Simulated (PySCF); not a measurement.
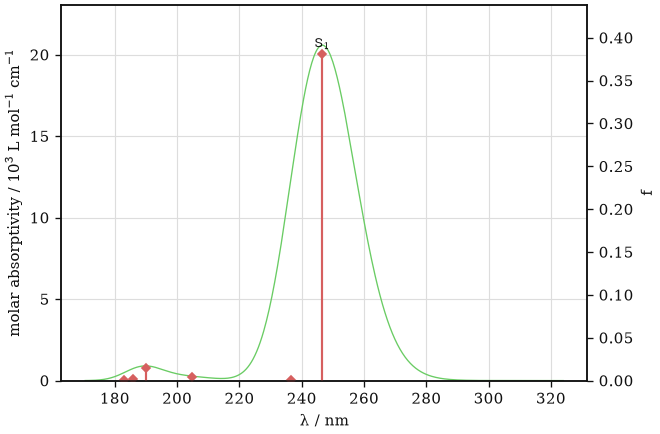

Computed absorption of C₆H₅NO₂, SMILES COc1ccc(C#N)o1. Vertical TDDFT excitations, PBE0/def2-SVPD, PySCF, at a GFN2-xTB geometry (no frequency check), gas phase. Only the first 6 singlet excitations are included; each is broadened by a Gaussian of 1/e half-width 0.30 eV. Sticks give oscillator strengths (right axis).

Q: Where is the maximum of the broadened curve, and how high is it?

A: At about 5.0 eV (247 nm), with ε near 21000 L mol⁻¹ cm⁻¹.

Q: List the transitions behind the spectrum.

A:
```csv
state,E (eV),λ (nm),f,main character
S1,5.03,247,0.381,HOMO → LUMO (96 %)
S2,5.24,236,0.000,HOMO → LUMO+1 (88 %)
S3,6.06,205,0.004,HOMO → LUMO+2 (82 %)
S4,6.53,190,0.015,HOMO → LUMO+3 (60 %)
S5,6.67,186,0.001,HOMO → LUMO+4 (79 %)
S6,6.77,183,0.000,HOMO → LUMO+5 (79 %)
```

Caveats: states above the negative HOMO energy depend on the basis; the tight-binding geometry is rougher than a DFT one and adds to the error; one conformer of a flexible molecule; core orbitals are frozen in the response.

Time and hardware: the TDDFT PBE0/def2-SVPD run behind this (14 atoms in its input) took 37 s on one thread of Arm Neoverse V1, with a peak memory of 0.89 GiB. The host was shared with other jobs.
